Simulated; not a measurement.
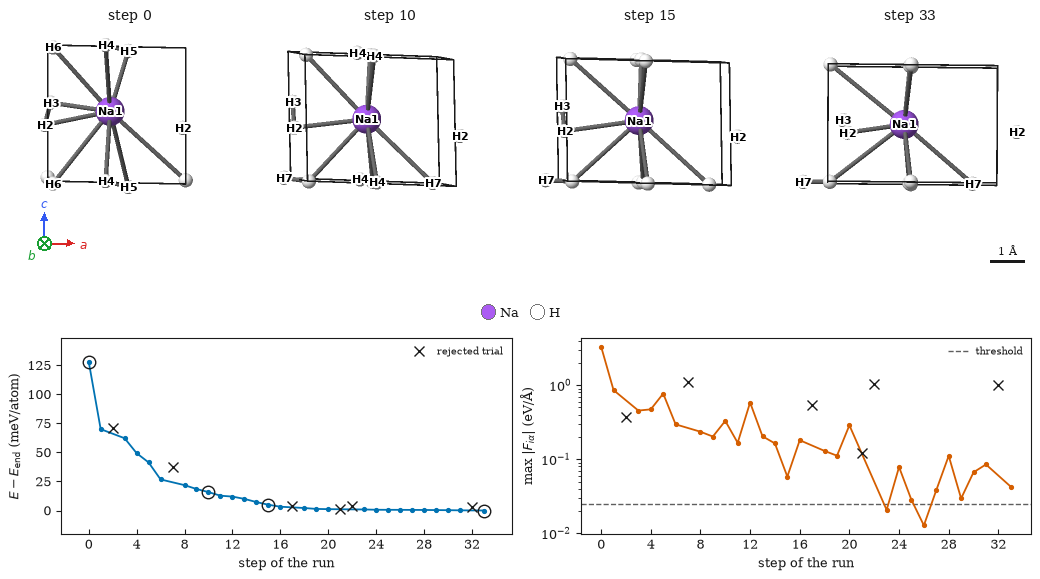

Frames of a relaxation of a crystal of NaH6 (a generated structure, set up in P1) (coarse preliminary run), marked on the history of the run. A ball-and-stick model of the cell of the calculation, seen along the b axis.

Computed with an electronic-structure code, DFT PBE, scalar-relativistic, plane waves, PAW. Set-up: plane-wave cutoff 420 eV; k-point mesh 6 × 6 × 6; occupations gaussian; smearing width 0.2 eV; no spin polarisation; cell and atoms relaxed; force threshold 0.025 eV/Å; at most 60 steps.

> What happens along the run?

The run was cut off at its time limit before the relaxation converged, so the last structure is only a point on the way. Over 27 accepted moves (33 points after the start) the energy falls by 128 meV per atom. Largest force component: 3.3 eV/Å at the start, 0.043 eV/Å at the end. The pressure goes from 4.57 to 0.06 GPa. The line search rejected the trial steps at points 2, 7, 17, 21, 22, 32 of the run. The largest move relative to the cell is that of H7, 0.85 Å roughly along [−2 −1 0]. Largest moves by element: H 0.85 Å, Na 0.23 Å. The volume changes by +27.9 %, with a 4.067 → 4.987 Å (+22.6 %), b 3.986 → 4.820 Å (+20.9 %), c 4.006 → 3.456 Å (−13.7 %), α 89.5° → 91.5°, β 91.2° → 90.3°. Some distances before and after: Na1–H3 2.451 → 3.336 Å, Na1–H7 3.027 → 2.670 Å, Na1–H4 2.955 → 2.611 Å, Na1–H7 (another image) 2.998 → 2.662 Å. The space group stays P1 (No. 1). From step 0 to 10: H7 moves most (0.48 Å), volume +8.5 %, energy −112 meV per atom. From step 10 to 15: H atoms move most (0.15 Å), volume +17.3 %, energy −10.9 meV per atom. From step 15 to 33: H3 moves most (0.58 Å), volume +0.6 %, energy −5.0 meV per atom.

```csv
step,"E − E(0), meV/atom","largest force component, eV/Å","pressure, GPa","volume, Å³/atom",note
0,0.00,3.3104,4.57,9.272,
1,-58.14,0.8580,-1.21,9.925,
2,-57.24,0.3667,0.56,9.725,rejected
3,-65.97,0.4543,-0.48,9.867,
4,-78.79,0.4720,-0.72,9.870,
5,-86.77,0.7702,-1.28,9.819,
6,-101.40,0.2961,0.23,9.696,
7,-90.98,1.1006,-0.51,9.757,rejected
8,-106.32,0.2354,0.23,9.705,
9,-109.65,0.2026,0.61,9.839,
10,-112.31,0.3298,-0.04,10.058,
11,-115.41,0.1670,0.13,10.490,
12,-116.16,0.5836,0.33,11.008,
14,-120.88,0.1636,-0.13,11.421,
15,-123.19,0.0584,-0.07,11.793,
16,-124.88,0.1809,-0.44,12.072,
17,-124.04,0.5442,-0.22,12.179,rejected
18,-126.00,0.1296,-0.17,11.909,
20,-126.99,0.2875,-0.06,11.740,
21,-126.48,0.1233,-0.14,11.981,rejected
22,-123.88,1.0523,0.69,11.857,rejected
23,-127.25,0.0207,-0.11,11.966,
25,-127.55,0.0282,-0.01,11.828,
26,-127.57,0.0128,0.00,11.831,
27,-127.65,0.0383,-0.02,11.825,
28,-127.68,0.1113,-0.07,11.836,
29,-127.79,0.0296,-0.02,11.867,
31,-127.99,0.0851,0.03,11.931,
32,-125.06,1.0151,-0.62,11.902,rejected
33,-128.14,0.0426,0.06,11.861,
```

Run time: the PBE cell relaxation behind this (7 atoms in its input) was stopped at its time limit after 5.5 min of wall time on one thread of Arm Neoverse V2, with a peak memory of 0.4 GiB. The command was `dft run input.yaml --threads 1 --pin off --max-ram 2048MiB --backend cpu --events-out ev --progress --plain --runs-dir out`. The host was shared, so the time is rough. The program was a development build.
